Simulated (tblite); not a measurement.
## C2H6ClOSi: frequency calculation

C2H6ClOSi, multiplicity 2, SMILES C[Si](C)([O])Cl, computed with GFN2-xTB harmonic vibrations, gas phase (tblite 0.8.0).

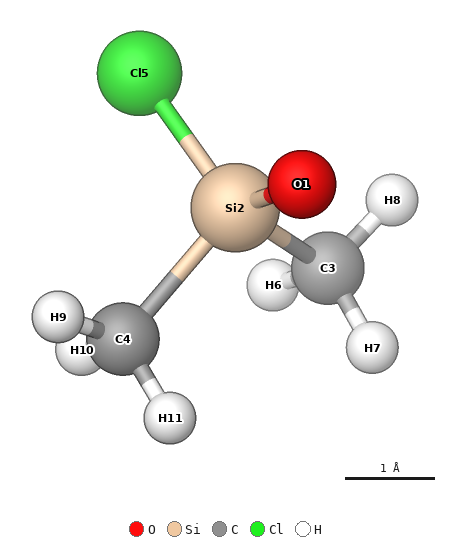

**Figure 1.** The structure (ball-and-stick view, seen at a tilt; atoms are numbered from 1 in the order of the input).

Input:
```
{"job": {"kind": "ir", "xc": "GFN2-xTB", "basis": "xTB"}, "charge": 0, "multiplicity": 2}
O      1.265793    -0.535451     0.345602
Si    -0.175749    -0.051809     0.372640
C     -0.773924     1.011925    -1.159097
C     -1.571840    -1.412429     0.181831
Cl    -0.825189     1.041335     1.981129
H     -1.817885     1.279971    -1.073012
H     -0.592816     0.437160    -2.056143
H     -0.152076     1.896813    -1.155112
H     -1.443683    -2.077260     1.025327
H     -2.557862    -0.968699     0.193177
H     -1.396078    -1.946828    -0.740838
```

The first line tells a small driver script what to run in tblite; the rest is the geometry in Å.

Machine: 1 CPU thread, shared host.

Command:
```bash
OMP_NUM_THREADS=1 python <driver script> task.json out
```

Output:
```
mode    cm-1     km/mol
  1      92.6      0.00
  2     129.2      0.16
  3     133.0      0.07
  4     158.9      5.30
  5     178.5     10.37
  6     194.6      1.13
  7     235.0     45.79
  8     419.5     22.50
  9     557.0      1.31
 10     597.8     27.23
 11     775.5      2.00
 12     787.1      0.04
 13     796.9     31.59
 14     804.0      3.79
 15    1207.0     81.94
 16    1267.2     31.48
 17    1299.5     62.94
 18    1422.9      0.52
 19    1430.1      7.13
 20    1436.4      2.17
 21    1440.5     12.07
 22    3068.2      1.89
 23    3070.8      6.39
 24    3093.2      1.66
 25    3095.4      6.81
 26    3100.4      0.14
 27    3103.3     19.18
ZPE 202.733  H(298)-E 226.908  G(298)-E 115.452 kJ/mol  S 373.83 J/(mol K)
```

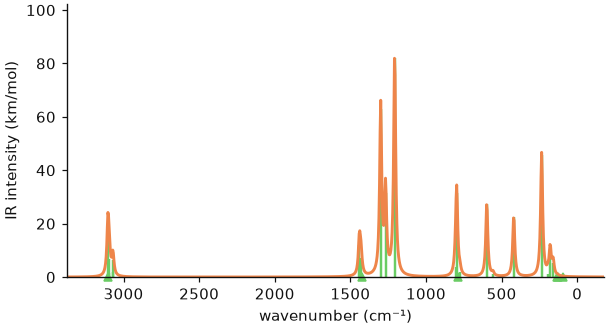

**Figure 2.** Harmonic infrared spectrum, unscaled: sticks (degenerate modes added up, dark ones marked on the axis) with a Lorentzian envelope of 16 cm⁻¹ full width, scaled to the tallest stick. 27 modes from 93 to 3103 cm⁻¹, none imaginary. The strongest line is at 1207 cm⁻¹ (82 km/mol).

Results in brief:

| quantity | value |
| --- | --- |
| outcome | converged |
| total energy | −481.5664 eV |
| zero-point energy | 48.4540 kcal/mol |
| peak memory | 0.8 GiB |

Timing: the GFN2-xTB harmonic vibrations run behind this (11 atoms in its input) took 0.29 s (wall time) on one thread of Arm Neoverse V2. The machine was shared with other jobs.
